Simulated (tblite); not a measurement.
# Run report: C5H10O2Si, molecular dynamics

System: C5H10O2Si, SMILES C=CCCC(=O)O[SiH3].
Method: GFN2-xTB Langevin dynamics, gas phase (tblite 0.8.0).

It belongs to a series of runs on one base structure; here: H on C replaced by allyl.

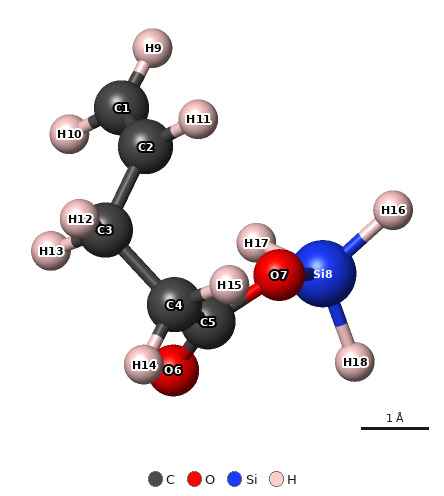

Figure 1. The input geometry (ball-and-stick view, seen at a tilt; atoms are numbered from 1 in the order of the input). Bond lengths as drawn: C–C 1.32 to 1.54 Å, C–H 1.08 to 1.09 Å, C–O 1.20 to 1.32 Å, H–Si 1.46 Å and O–Si 1.66 Å.

**Key numbers**

- outcome: finished
- mean temperature over the second half: 679 K
- trajectory: 41 frames kept, 1000 fs
- hardware: 1 CPU thread, shared host
- wall time: 36 s
- peak memory: 0.18 GiB

**The input**
```
{"job": {"kind": "md", "xc": "GFN2-xTB", "basis": "xTB", "temperature": 600, "steps": 2000, "every": 50}, "charge": 0, "multiplicity": 1}
C     -1.538391     1.449007    -0.787789
C     -1.613553     0.576280     0.198571
C     -1.615212    -0.908238     0.011851
C     -0.381615    -1.550388     0.674421
C      0.853226    -0.988414     0.015748
O      1.350276    -1.423224    -0.988881
O      1.328181     0.082149     0.635266
Si     2.580881     0.985390     0.020570
H     -1.529661     2.511069    -0.612023
H     -1.487092     1.134273    -1.817546
H     -1.657499     0.913097     1.226147
H     -2.511682    -1.336216     0.468824
H     -1.616834    -1.152374    -1.051894
H     -0.406578    -2.630316     0.526717
H     -0.363405    -1.315851     1.738871
H      2.602057     2.016730     1.047830
H      2.209489     1.473708    -1.301028
H      3.788655     0.169635    -0.017314
```

The first line tells a small driver script what to run in tblite; the rest is the geometry in Å.

Launched with:
```bash
OMP_NUM_THREADS=1 python <driver script> task.json out
```

**Log**
```
t/fs     T/K      E/eV
    0.0   508.9   -699.47464
   25.0   431.0   -698.85019
   50.0   497.4   -698.76982
   75.0   323.0   -698.44196
  100.0   543.2   -698.67817
  125.0   551.5   -698.37843
  150.0   500.8   -698.11843
  175.0   546.8   -698.34507
  200.0   565.6   -698.22672
  225.0   499.0   -698.19427
  250.0   647.1   -698.44468
  275.0   702.4   -698.31177
  300.0   610.5   -698.03887
  325.0   586.6   -697.79597
  350.0   803.1   -698.15027
  375.0   737.6   -698.59533
  400.0   592.1   -698.47932
  425.0   573.8   -698.21163
  450.0   419.0   -697.87643
  475.0   464.0   -698.32313
  500.0   547.4   -698.49277
  525.0   765.9   -698.17207
  550.0   521.1   -698.17272
  575.0   617.2   -698.46057
  600.0   664.6   -698.49003
  625.0   698.8   -698.41958
  650.0   940.4   -698.25064
  675.0   600.7   -697.70439
  700.0   673.0   -697.91498
  725.0   591.9   -697.90578
  750.0   828.8   -698.25915
  775.0   832.6   -698.44112
  800.0   629.3   -698.11494
  825.0   534.4   -698.20582
  850.0   496.3   -698.17897
  875.0   812.7   -698.50477
  900.0   789.2   -698.49149
  925.0   674.7   -697.90322
  950.0   704.5   -697.98189
  975.0   692.7   -698.04879
 1000.0   649.4   -698.39040
```

**Trajectory as extended XYZ (Å, eV, eV/Å), 12 of the 41 frames kept, from step=0 to step=40**
```
18
Properties=species:S:1:pos:R:3:forces:R:3 step=0 time_fs=0.0 energy=-699.47464 temperature=508.9
C    -1.5384    1.4490   -0.7878   -0.0027   0.0006   0.0052
C    -1.6136    0.5763    0.1986    0.0020  -0.0043  -0.0010
C    -1.6152   -0.9082    0.0119   -0.0001  -0.0002  -0.0013
C    -0.3816   -1.5504    0.6744    0.0020   0.0025  -0.0025
C     0.8532   -0.9884    0.0157    0.0056   0.0037  -0.0011
O     1.3503   -1.4232   -0.9889   -0.0003  -0.0005   0.0068
O     1.3282    0.0821    0.6353   -0.0035  -0.0034  -0.0063
Si    2.5809    0.9854    0.0206   -0.0026  -0.0018  -0.0022
H    -1.5297    2.5111   -0.6120   -0.0009  -0.0016  -0.0008
H    -1.4871    1.1343   -1.8175    0.0034   0.0024  -0.0014
H    -1.6575    0.9131    1.2261   -0.0004   0.0031   0.0025
H    -2.5117   -1.3362    0.4688   -0.0013   0.0030  -0.0012
H    -1.6168   -1.1524   -1.0519    0.0013  -0.0028  -0.0013
H    -0.4066   -2.6303    0.5267   -0.0001   0.0008   0.0026
H    -0.3634   -1.3159    1.7389   -0.0004  -0.0011   0.0019
H     2.6021    2.0167    1.0478   -0.0016  -0.0003   0.0045
H     2.2095    1.4737   -1.3010   -0.0012   0.0027  -0.0028
H     3.7887    0.1696   -0.0173    0.0006  -0.0030  -0.0016
18
Properties=species:S:1:pos:R:3:forces:R:3 step=4 time_fs=100.0 energy=-698.67817 temperature=543.2
C    -2.0071    1.4450    0.2318    1.0461   1.3609  -0.7535
C    -1.3436    0.3985    0.7016   -1.1311   0.0948   1.8882
C    -1.6487   -0.9953    0.2694    0.5792  -0.7788  -0.2561
C    -0.3150   -1.7668    0.4198    0.2574  -0.6450   0.7888
C     0.8270   -1.1944   -0.3878   -0.2879   0.9214   0.5427
O     1.4790   -1.8430   -1.1431    0.5211  -0.2319  -0.5390
O     1.0678    0.1034   -0.1212    0.0278  -0.4917  -0.2666
Si    2.4345    1.0516   -0.0914   -1.6456   0.6634  -0.5581
H    -1.7473    2.4175    0.6867   -0.5337  -0.4717  -0.3727
H    -2.4985    1.5292   -0.7766    0.4245  -0.4564   1.3839
H    -0.8422    0.4562    1.7560   -0.7426   0.0658  -2.0463
H    -2.3642   -1.4384    1.0166    0.3552   0.2903  -0.9457
H    -2.0390   -1.0275   -0.7918    0.2910  -0.0718   1.2499
H    -0.2955   -2.8647    0.2209   -0.5486   0.7376  -0.1121
H    -0.0265   -1.6623    1.4993   -0.0812  -0.0376  -0.7086
H     2.4577    1.1933    1.3270    0.2596   0.3559   0.7894
H     2.0941    2.2997   -0.8709    0.1473  -0.7363   0.4319
H     3.5288    0.3427   -0.6057    1.0616  -0.5689  -0.5160
18
Properties=species:S:1:pos:R:3:forces:R:3 step=7 time_fs=175.0 energy=-698.34507 temperature=546.8
C    -2.3867    1.0208    0.7454   -0.0426  -1.1795  -0.2210
C    -1.5152    0.0849    1.0481    1.9408  -1.0061   1.4595
C    -1.5879   -1.3514    0.5257    2.1925   0.1575  -0.4918
C    -0.1647   -2.0627    0.1537   -1.1097   0.2854  -0.8008
C     0.9377   -1.2329   -0.5732   -1.8167   0.3121   0.5682
O     1.8794   -1.7597   -1.0814    0.4882  -0.3624  -0.3106
O     0.8505    0.1089   -0.4746    0.8624  -1.0091   0.2518
Si    2.3983    0.7943   -0.1986   -0.4158  -2.2067   0.1516
H    -2.2365    2.0310    0.9611   -0.0475   1.0408   0.5631
H    -3.2812    0.7236    0.2416   -0.2465   0.2239  -0.5527
H    -0.6553    0.2987    1.7683   -0.9982  -0.1686  -1.2142
H    -2.1050   -2.0444    1.1808   -0.0851   0.1022   0.0610
H    -2.0741   -1.2099   -0.4052   -0.8674  -0.4516  -0.8664
H    -0.2876   -3.1200   -0.3478   -0.0480   2.1655   0.5755
H     0.3120   -2.2773    1.0791    0.4857  -0.1923   1.0008
H     2.9946   -0.1630    0.7930   -0.0273   0.5274  -0.4929
H     1.9097    1.9319    0.4063   -0.6270   1.8242   0.9189
H     3.1408    1.0419   -1.3863    0.3622  -0.0627  -0.6002
18
Properties=species:S:1:pos:R:3:forces:R:3 step=11 time_fs=275.0 energy=-698.31177 temperature=702.4
C    -2.1604    0.8722    0.9853    0.9214  -3.2641   1.5484
C    -1.8061   -0.4505    1.0369   -1.0732   3.1812   2.0109
C    -1.5005   -1.3486   -0.0431   -0.4629  -2.1896  -0.1145
C    -0.1845   -2.1909    0.1172    0.6286   1.8205  -0.2442
C     1.0832   -1.4053   -0.3596    1.0170   0.4322   1.0948
O     2.0168   -1.8913   -0.9793   -1.6798   0.7044   0.4498
O     1.2045   -0.1686    0.2309    0.4030  -0.6299  -2.1383
Si    2.3813    0.9812   -0.4335   -1.1310  -1.0071   1.2661
H    -2.2355    1.2694    1.9843   -0.4584   0.6874  -0.3391
H    -2.3508    1.4442    0.1339    0.1400   0.5868  -0.8771
H    -1.8904   -0.8524    2.0838    0.6440  -0.0053  -1.1999
H    -2.4094   -2.0028   -0.1560    0.7712  -0.4093   0.5467
H    -1.5436   -0.9043   -0.9969    0.6365   1.1504  -1.1605
H    -0.3173   -3.0219   -0.5675    0.4335  -0.5056   0.6074
H     0.1389   -2.3527    1.1927   -0.9735  -0.4302  -1.1966
H     3.5880    0.5294    0.2548    0.0269   0.2776   0.0183
H     1.6085    2.1713   -0.0354    0.3040  -0.2191   0.0188
H     2.6150    0.9837   -1.8589   -0.1472  -0.1801  -0.2910
18
Properties=species:S:1:pos:R:3:forces:R:3 step=15 time_fs=375.0 energy=-698.59533 temperature=737.6
C    -1.5955    0.4655    1.1556    0.0215  -3.4608   0.5354
C    -1.1337   -0.8341    1.1044   -0.0526   2.9343   0.1098
C    -0.9668   -1.6677   -0.1358   -3.3407  -1.0952   1.0964
C     0.2505   -2.5096   -0.1846    1.0606   1.6244   0.2663
C     1.4051   -1.5862   -0.4396    1.9973  -0.4077  -0.9856
O     2.3927   -2.0383   -1.0106   -0.8396   1.2612   0.7809
O     1.2920   -0.3070   -0.0314   -0.6851  -2.2406  -0.9179
Si    2.4597    0.7386    0.3419    0.9331  -0.5764   1.6737
H    -1.7690    0.9259    2.1228    0.2820  -0.0066  -0.3317
H    -2.1814    0.8267    0.3444    0.2547   0.5283  -0.5015
H    -0.7555   -1.2681    2.0298    0.0552   0.0448  -0.3167
H    -1.7877   -2.4379    0.0162    0.1627   0.5445  -0.3642
H    -1.2400   -1.1422   -1.0394    0.3594   0.2822  -0.1851
H     0.3032   -3.2906   -0.9124   -0.2836  -0.4045  -0.4416
H     0.4220   -2.9047    0.7954    0.1215  -0.5545   0.6568
H     2.9423    0.1283    1.6635    0.0893   0.4478  -0.7832
H     1.5307    1.7448    0.7161   -0.3095   0.9304  -0.0399
H     3.5103    0.8603   -0.6294    0.1738   0.1486  -0.2520
18
Properties=species:S:1:pos:R:3:forces:R:3 step=18 time_fs=450.0 energy=-697.87643 temperature=419.0
C    -1.2862   -0.0642    1.5474   -1.0106  -2.0480   1.8211
C    -1.2370   -1.3809    1.2470    1.0188   4.6929  -3.0391
C    -1.0628   -1.7461   -0.2180    1.1979   1.4859  -0.8941
C     0.2176   -2.4435   -0.7248    2.5933   1.0786   1.3009
C     1.5720   -1.5646   -0.5171   -1.7597  -0.3323  -2.1954
O     2.6435   -1.8530   -0.9744   -0.0856  -0.5954   0.3978
O     1.3169   -0.4010    0.0104   -0.1231   0.4356   1.2318
Si    2.3835    0.4941    0.9646    1.1389  -1.1907  -1.7293
H    -1.6361    0.1619    2.5813    0.6430   0.2676  -0.8518
H    -1.1809    0.7306    0.8590    0.0512   0.2767  -0.3826
H    -1.3393   -2.0835    1.9701   -0.2450  -1.9714   1.5172
H    -1.6401   -2.5813   -0.2594   -2.7761  -2.0847  -0.7508
H    -1.3826   -0.9291   -1.0510    0.6777  -1.5678   2.3114
H     0.0360   -2.8103   -1.7342    0.4588   0.4279  -0.0673
H     0.5452   -3.3248   -0.1415   -0.7062   0.1264   0.0699
H     3.5139   -0.5095    1.0966   -0.6733   0.6471   0.5588
H     1.5209    1.1315    1.8904   -0.4170   0.0591   0.7032
H     2.9481    1.4609    0.0304    0.0169   0.2923  -0.0019
18
Properties=species:S:1:pos:R:3:forces:R:3 step=22 time_fs=550.0 energy=-698.17272 temperature=521.1
C    -1.7599   -0.6953    1.8083    1.0870   0.5937   0.0649
C    -0.8670   -1.4025    1.1145   -1.2628  -1.2852   0.8187
C    -1.0431   -1.3731   -0.3504   -1.8568  -1.1082  -2.9002
C     0.1449   -1.8385   -1.2433    1.0334   0.4401   0.6404
C     1.4873   -1.3693   -0.6373    1.5050  -1.5836   0.4160
O     2.6149   -1.8387   -0.8034   -2.4617   0.8449  -0.0437
O     1.2451   -0.3631    0.1677   -0.6391   0.6266  -0.3523
Si    2.1198    0.6058    1.1492    0.6111   0.1687   0.1552
H    -1.7156   -0.7040    2.8850   -0.3596   0.0842  -0.0171
H    -2.3112    0.1013    1.3009    0.0000  -0.4550   0.5015
H    -0.3281   -2.2347    1.6527   -0.2828   1.0619  -1.0034
H    -1.9403   -2.1280   -0.7431    1.7512   1.3486   1.3171
H    -1.5121   -0.3872   -0.6398    1.0016  -0.7199   0.1583
H     0.3222   -1.3610   -2.2143   -1.0712  -0.0076  -0.1420
H     0.0526   -2.9181   -1.3947    0.5043   0.2197   0.0693
H     3.2205   -0.3416    1.3221    0.2607   0.3559   0.6458
H     1.1501    0.8795    2.2843    0.6798  -0.1350  -0.8170
H     2.6552    1.7616    0.3355   -0.5002  -0.4498   0.4887
18
Properties=species:S:1:pos:R:3:forces:R:3 step=25 time_fs=625.0 energy=-698.41958 temperature=698.8
C    -1.8545   -0.9346    1.6772    1.0479  -0.1266   1.3877
C    -1.2255   -1.7337    0.8529   -0.7495   1.7958  -3.2879
C    -1.0445   -1.4893   -0.7126    0.5881   1.0000   1.2023
C     0.3164   -2.0893   -1.0575   -0.4159  -0.9931   2.1988
C     1.4274   -1.3721   -0.2904    0.4770  -0.4481  -1.2445
O     2.5519   -1.7970   -0.4192    0.2087   0.4539   0.6595
O     1.0791   -0.2939    0.3616    0.4352   0.5727   0.7517
Si    1.9658    0.8486    1.3051   -1.4361  -0.3287  -1.4507
H    -1.6573   -1.0282    2.7319   -0.2679  -0.7602   0.4180
H    -2.3109   -0.0049    1.5698   -0.7511   1.0195  -1.2197
H    -0.7210   -2.5719    1.2055    0.6211  -1.1901   0.4090
H    -1.7684   -1.9417   -1.3830   -0.4543  -0.0260   0.4254
H    -0.9385   -0.3574   -1.0079   -0.6313  -1.8484   0.9276
H     0.4528   -1.9981   -2.1047    0.5669  -0.2360  -0.8473
H     0.4134   -3.1901   -0.6800   -0.2690   1.5928  -1.0154
H     2.5298    0.0933    2.4028    0.0859   0.1145   0.1753
H     0.7533    1.7550    1.5084    0.9232  -0.5951   0.0874
H     2.8804    1.4130    0.2969    0.0211   0.0030   0.4227
18
Properties=species:S:1:pos:R:3:forces:R:3 step=29 time_fs=725.0 energy=-697.90578 temperature=591.9
C    -1.6933   -1.2795    1.7542   -0.2852  -1.3891   0.6677
C    -1.5040   -1.9586    0.6466    0.2160   0.0485   0.9243
C    -1.1593   -1.4101   -0.6574    2.3300   0.4778   0.0712
C     0.2441   -1.9918   -1.0002   -0.3717   0.3410  -0.1887
C     1.4330   -1.2942   -0.2691   -0.4840  -3.7973   1.6616
O     2.3984   -2.0460   -0.1857    0.0060   2.1610  -0.2770
O     1.1543   -0.3438    0.6271    0.0145   0.5945  -1.5506
Si    1.9160    1.0280    1.1303    0.5986  -0.1454   2.3092
H    -1.9821   -1.7722    2.6908    0.4092   0.4415  -0.4780
H    -1.5111   -0.2613    1.7107   -0.3833   1.7479   0.3417
H    -1.3119   -2.9847    0.6746   -0.7230  -1.7152   0.1890
H    -1.9437   -1.6622   -1.3457    0.0206   0.2275  -0.6414
H    -0.8681   -0.3684   -0.5420   -1.1238   0.5190  -0.4120
H     0.4540   -1.8776   -2.0536    0.0183  -0.0714  -0.4749
H     0.3169   -3.0853   -0.7540    0.0567   0.9747  -0.2046
H     1.0341    1.3628    2.4281    0.7977  -0.3978  -1.4910
H     2.0887    2.2574    0.3191   -0.2955  -0.6388  -0.1185
H     3.2749    0.4729    1.5603   -0.8010   0.6217  -0.3279
18
Properties=species:S:1:pos:R:3:forces:R:3 step=33 time_fs=825.0 energy=-698.20582 temperature=534.4
C    -1.9647   -1.7755    1.4893    0.2834  -0.1484  -0.2991
C    -1.3467   -2.0978    0.3803    0.0297   1.0815  -0.3892
C    -0.9363   -1.1142   -0.7086   -2.8593  -1.6154  -1.0670
C     0.3557   -1.6049   -1.2269    1.7695   0.5205  -0.6092
C     1.5243   -1.2850   -0.2661    0.0504  -1.5444  -2.6747
O     2.5652   -1.8614   -0.2429    1.0000  -1.9005   0.2205
O     1.4275   -0.1418    0.2204   -0.9295   4.3605   3.5594
Si    1.7725    0.7260    1.6692    1.1165   0.7609  -2.7563
H    -2.3254   -2.4231    2.2282   -0.0412  -1.0816   0.6481
H    -2.1131   -0.7831    1.7277   -0.6332   1.9671   0.2246
H    -1.0133   -3.0866    0.2586   -0.0038  -1.1507  -0.5295
H    -1.7376   -1.2472   -1.6473    1.5275   0.5413   2.2668
H    -0.9554   -0.1011   -0.3369    0.0223   0.1905  -0.2018
H     0.6328   -1.1207   -2.1797    0.0440   0.2309   0.2658
H     0.3323   -2.6457   -1.4846   -0.0021  -0.6945   0.1979
H     0.5323    1.1934    2.1082   -1.5592   0.2382   0.3947
H     2.4849    1.9748    1.1093   -0.3530  -1.0563   0.3287
H     2.4713    0.1341    2.7476    0.5379  -0.6996   0.4204
18
Properties=species:S:1:pos:R:3:forces:R:3 step=36 time_fs=900.0 energy=-698.49149 temperature=789.2
C    -1.7730   -1.5057    1.5090   -0.0308  -2.0449  -0.4124
C    -1.1525   -2.1819    0.5530    1.4675  -1.1845  -0.4314
C    -0.9709   -1.6098   -0.8239   -0.6871   2.7025   0.8399
C     0.4695   -1.4038   -1.3266   -0.1709  -2.4229  -0.6582
C     1.5106   -1.1802   -0.3145   -1.7501   2.1264   1.9446
O     2.4695   -1.7909    0.0065    0.7877  -0.5775  -0.1357
O     1.0792   -0.0486    0.3588    1.5995  -0.5224   0.7396
Si    1.6823    0.3773    1.9208    0.9430   0.1065  -1.9968
H    -2.0635   -1.9563    2.4407    0.3792   0.1260   0.2420
H    -2.3193   -0.6814    1.1874   -0.5435   1.4834  -0.0158
H    -0.5853   -3.1758    0.6561   -0.9784   1.4853   0.3107
H    -1.4817   -2.1326   -1.5730   -0.6058  -1.5245  -0.9074
H    -1.5603   -0.6358   -0.8747    0.9178  -0.5022   0.4278
H     0.5621   -0.5667   -1.9609   -0.2795   0.8931  -0.9755
H     0.6744   -2.3344   -1.8810    0.4440   0.2949  -0.0877
H     0.6423   -0.2775    2.6284   -0.4324  -0.2156   0.8615
H     1.7489    1.8547    1.8075   -0.1928  -0.4260   0.1251
H     3.1066   -0.1128    2.0408   -0.8673   0.2023   0.1296
18
Properties=species:S:1:pos:R:3:forces:R:3 step=40 time_fs=1000.0 energy=-698.39040 temperature=649.4
C    -1.6060   -1.9455    1.3343    0.1821  -1.0663  -0.8849
C    -1.0282   -2.5157    0.2879    1.1965   0.9302  -1.0951
C    -0.8311   -1.8124   -1.0723    0.0487   0.2136   0.9100
C     0.4933   -1.0200   -1.5122   -1.0620  -1.0843   0.2738
C     1.4482   -0.7663   -0.4321   -0.3119  -0.9472   1.3622
O     2.5470   -1.2466   -0.2616    0.1328   0.2298  -0.7071
O     0.8381   -0.1855    0.5576    0.0743   1.0090   1.8110
Si    1.6352   -0.5186    2.0232   -1.3979   0.0080   0.3884
H    -1.6919   -2.6194    2.1279   -0.2449  -0.4105   1.5202
H    -2.1283   -1.0316    1.4228   -0.0185   0.6539  -0.3279
H    -0.5695   -3.5172    0.4084   -0.3352   0.7786  -0.2694
H    -1.0505   -2.5255   -1.8274    0.2830  -0.9595  -0.7666
H    -1.6438   -1.1129   -1.1944   -0.2921   0.5287   0.4278
H     0.0850   -0.0966   -1.8709    0.3168   0.4064  -0.6117
H     1.0528   -1.6241   -2.1780    0.1296  -0.3346  -1.3689
H     1.6740   -1.9457    2.0593    0.3027  -0.6559   0.0081
H     0.6433   -0.2225    3.1121    0.3220   0.2628  -0.6945
H     2.8418    0.2161    2.1102    0.6743   0.4372   0.0246
```

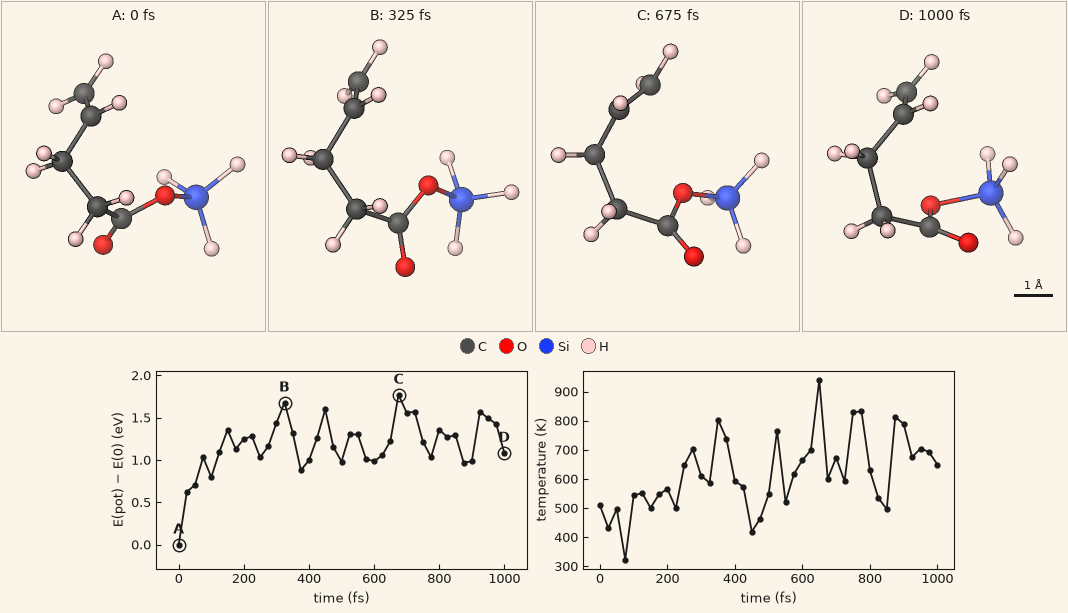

Figure 2. Frames of the molecular dynamics (ball-and-stick, seen at a tilt) above the curves, on which the letters mark them. The trajectory kept here has 41 frames over 1000 fs. The temperature starts at 509 K, ranges from 323 to 940 K and averages 679 K over the second half. The potential energy ends 1.084 eV above its first value. After an unweighted best fit of the last frame on the first, the root-mean-square displacement is 0.84 Å, and O6 has moved furthest (2.50 Å).

Hardware: one thread of Intel Xeon at 2.5 GHz. The machine was shared with other jobs.
